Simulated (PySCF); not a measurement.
C2H7Si: GW calculation

System: C2H7Si, multiplicity 2, SMILES CC[SiH2].
Method: G0W0 (r2SCAN)/def2-SVP, UKS (PySCF 2.14.0).

The geometry comes from this level: PBE0-D4/def2-TZVP.

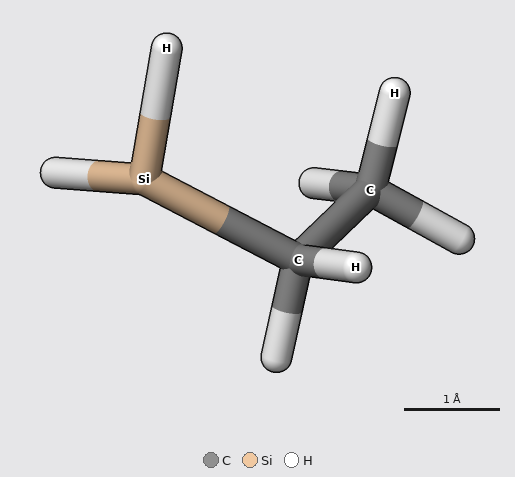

The structure (stick view, seen at a tilt). Bond lengths as drawn: C–C 1.53 Å, C–H 1.09 Å, C–Si 1.88 Å and H–Si 1.49 Å.

**Summary**

- outcome: converged
- total energy: −369.633008 hartree
- basis functions: 81
- ⟨S²⟩: 0.754
- dipole moment: 0.99 D
- hardware: 1 thread of Arm Neoverse V1, 24 GiB of memory available, shared host
- wall time: 54 s
- peak memory: 0.49 GiB

**Input (calc.py)**
```python
# CC[SiH2]
from pyscf import gto, dft
from pyscf.gw.ugw_ac import UGWAC

system = gto.Mole()
system.atom = '''
C     -0.795600     0.528400    -0.645600
C     -0.153600    -0.745600    -0.096400
Si     1.313800    -0.405300     1.031300
H     -1.643600     0.295400    -1.296300
H     -0.082300     1.114700    -1.230000
H     -1.163500     1.168900     0.159600
H      0.186400    -1.386700    -0.915900
H     -0.887500    -1.332500     0.465000
H      0.908800     0.394100     2.224400
H      2.400000     0.317200     0.306900
'''
system.basis = 'def2-svp'
system.max_memory = 1860
system.charge = 0
system.spin = 1
system.verbose = 3
system.build()

calc0 = dft.UKS(system, xc='r2scan')
calc0.grids.level = 4
calc0.conv_tol = 1e-10
calc0.kernel()
if not calc0.converged:
    calc0 = calc0.newton().run(calc0.mo_coeff, calc0.mo_occ)

e_tot = calc0.e_tot
print(f'total energy: {e_tot:.8f} hartree')

nocc = system.nelec[0]
orbs = list(range(max(0, nocc - 2), min(system.nao, nocc + 2)))
mygw = UGWAC(calc0)
mygw.orbs = orbs
mygw.kernel()
for s in range(2):
    print('spin', s)
    for p in orbs:
        print('%4d %12.4f %12.4f' % (p + 1, calc0.mo_energy[s][p] * 27.211386, mygw.mo_energy[s][p] * 27.211386))
```

Run as:
```bash
OMP_NUM_THREADS=1 python calc.py
```

**Log**
```
WARN: HOMO -0.178313264919938 >= LUMO -0.178313264919939

converged SCF energy = -369.633008313828  <S^2> = 0.75366607  2S+1 = 2.0036627
total energy: -369.63300831 hartree

WARN: GW QP energies may not be sorted from min to max

spin 0
  16      -7.7104     -10.6768
  17      -5.1268      -7.6317
  18       0.7363       3.5752
  19       1.4183       4.3591
spin 1
  16      -7.5703     -10.4095
  17      -2.5175       0.1063
  18       1.2317       4.0904
  19       2.1329       5.2396
```
